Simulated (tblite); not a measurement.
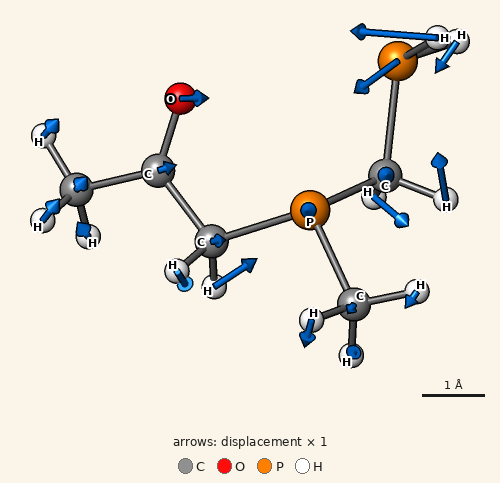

This is a relaxation of C5H12OP2. The starting structure is drawn; blue arrows show the displacements, at their true length. The two geometries are superimposed by the best rigid fit.

A ball-and-stick model, seen at a tilt.

All numbers below come from GFN2-xTB geometry optimisation, gas phase (tblite 0.8.0). 

Describe the change and its energy.

An H atom moves most after the best rigid fit: 1.77 Å. Largest moves by element: H 1.77 Å, P 1.14 Å, O 0.56 Å, C 0.49 Å. Near-neighbour distances that change, for instance: O–P 3.630 → 2.482 Å, H–P 1.459 → 1.386 Å, H–P 1.469 → 1.411 Å, C–H 1.139 → 1.091 Å. Bond angles that change, for instance: C–P–H 106.8° → 92.2°, C–P–C 113.1° → 98.6°, H–P–H 105.2° → 92.1°. Groups turn about C–P by about 55°, C–C by about 45°. The energy falls by 157.0 kJ/mol in 175 geometry steps.

Time and hardware: a run of the GFN2-xTB geometry optimisation behind this (20 atoms in its input) took 1.6 s of wall time on one thread of Arm Neoverse V1, with a peak memory of 0.17 GiB. The host was shared with other jobs.
